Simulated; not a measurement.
# Ta: the cost of one run

Method: DFT PBE, scalar-relativistic, plane waves, PAW.

## Step 1: The structure to begin with

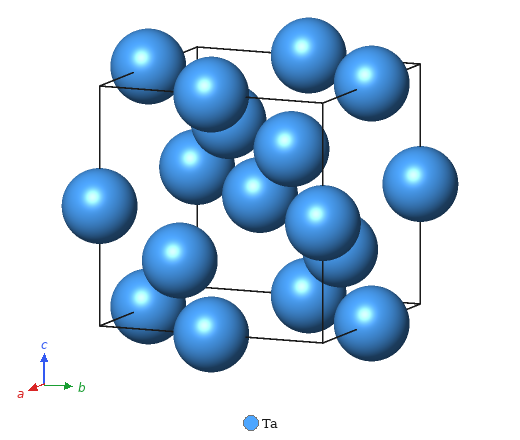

The starting structure, seen slightly off an axis (tantalum blue). The cell drawn here is the conventional one.

Coordinates:

```cif
data_structure
_symmetry_space_group_name_H-M 'P 1'
_symmetry_Int_Tables_number 1
_cell_length_a 3.9093
_cell_length_b 3.9093
_cell_length_c 3.9093
_cell_angle_alpha 60.000
_cell_angle_beta 60.000
_cell_angle_gamma 60.000
_cell_volume 42.24
loop_
_atom_site_label
_atom_site_type_symbol
_atom_site_fract_x
_atom_site_fract_y
_atom_site_fract_z
_atom_site_occupancy
Ta1 Ta 0.50000 0.50000 0.50000 1
Ta2 Ta 0.75000 0.75000 0.75000 1
```

This is candidate A: diamond type (Fd-3m, No. 227).

(A quick probe on a coarse mesh, which set the mesh and smearing, is not shown.)

## Step 3: Rough relaxation on the coarse mesh (candidate A)

Input file input.yaml:

```yaml
crystal:
  lattice:
    - [0.0, 2.7642669085, 2.7642669085]
    - [2.7642669085, 0.0, 2.7642669085]
    - [2.7642669085, 2.7642669085, 0.0]
  atoms:
    - { symbol: Ta, position: [0.5, 0.5, 0.5] }
    - { symbol: Ta, position: [0.75, 0.75, 0.75] }
basis:
  ecutwfc: 420
kpoints:
  mp_grid: { grid: [6, 6, 6] }
hamiltonian:
  xc: pbe
scf:
  occupations: { method: gaussian, width: 0.1 }
  lower_state_search: "off"
output:
  forces: true
  stress: true
  eigenvalues: true
relax:
  adjacent_minimum: "off"
  f_tol: 0.04
  max_steps: 70
  cell: { stress_tol: 0.4 }
```

What time and memory should one allow on 1 thread of an x86-64 CPU, shared host?

About 5.6 s, with a peak of 0.37 GiB.
